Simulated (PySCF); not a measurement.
## Electronic structure of C5H10ClOSi (doublet) in real space

The calculation's input:

```
{"job": {"kind": "epr", "basis": "pcH-1"}, "charge": 0, "multiplicity": 2}
C      2.238979     1.448329     0.887603
C      1.427906     0.322314     0.577487
C      0.926719     0.050475    -0.858000
O      0.896631    -1.253112    -1.326260
C     -0.067010     0.432054     0.176694
Cl    -0.724774     2.054254     0.042559
C     -1.058721    -0.558550     0.696472
Si    -2.561098    -0.757741    -0.472426
H      2.102672     2.379937     0.374534
H      2.943584     1.403229     1.693109
H      1.633867    -0.578467     1.145339
H      1.194462     0.802034    -1.597180
H      1.778243    -1.506860    -1.623729
H     -1.388133    -0.251787     1.690950
H     -0.558580    -1.521586     0.797678
H     -2.083532    -1.088262    -1.811191
H     -3.368173    -1.848078     0.081405
H     -3.341803     0.478135    -0.486703
```

Command:

```sh
OMP_NUM_THREADS=1 python probes_run.py task.json out
```

Geometry: GFN2-xTB.

Theory: UKS B3LYP, pcH-1 on C Cl H O Si, non-relativistic, mean-field spin-orbit, GIAO (PySCF 2.14.0, density-fitted response routines).

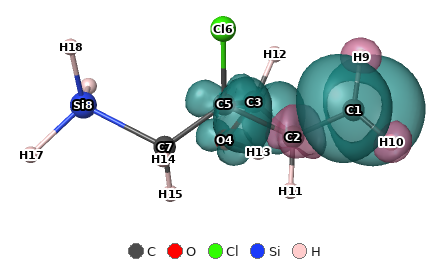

Figure 1. Isosurfaces of the spin density at +0.015 (teal) and −0.015 e/Å³ (pink), seen from one side.

Q: Which atoms carry the spin?

A: The unpaired spin (1 electron) lies mostly on C1 (about 0.7) and C5 (about 0.1), in electrons by Hirshfeld's partition.

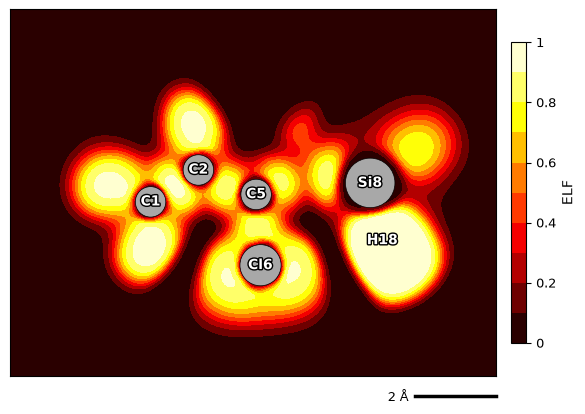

Figure 2. ELF on the plane of atoms C1, C2 and C5. Grey discs cover the atomic cores.

Q: Interpret the plot.

A:
- Atoms in the plane: C, Cl, Si and H.
- C–C (1.42 Å): the ELF peaks at about 0.95 between the atoms: localised, covalent bonding.
- C–Cl (1.76 Å): the ELF peaks at about 0.90 between the atoms; a covalent bond.
- C–C (1.55 Å): the ELF peaks at about 0.85 between the atoms, as expected for localised, covalent bonding.
- The ELF also peaks beside Cl6, away from the bonds: non-bonding electrons, paired or unpaired.

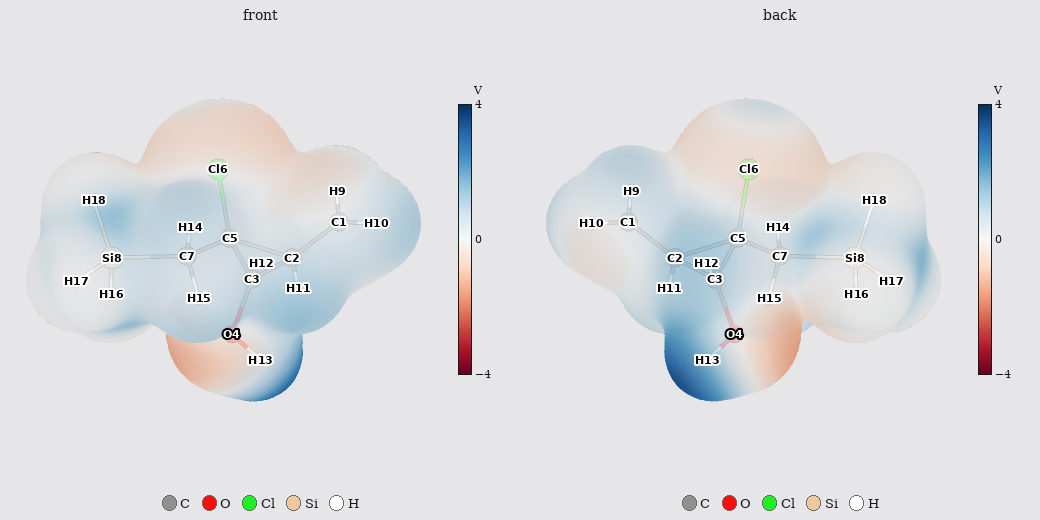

Figure 3. The electrostatic potential painted on the density surface at 0.004 e/bohr³, seen from the front and from behind; red is negative and blue positive.

Q: Where is the surface potential most negative and most positive?

A: The most negative region (about −1.4 V) lies over O4, the most positive (about +3.4 V) over H13. Cl6 shows a σ-hole: about +0.6 V at the tip opposite its bond, against about −0.4 V on its flanks. O4 is a likely acceptor of a hydrogen bond.

The PySCF run behind this (18 atoms in its input) needed 1.8 min on one thread of Arm Neoverse V2, with a peak memory of 1.1 GiB. The host was shared with other jobs, which can slow a run.
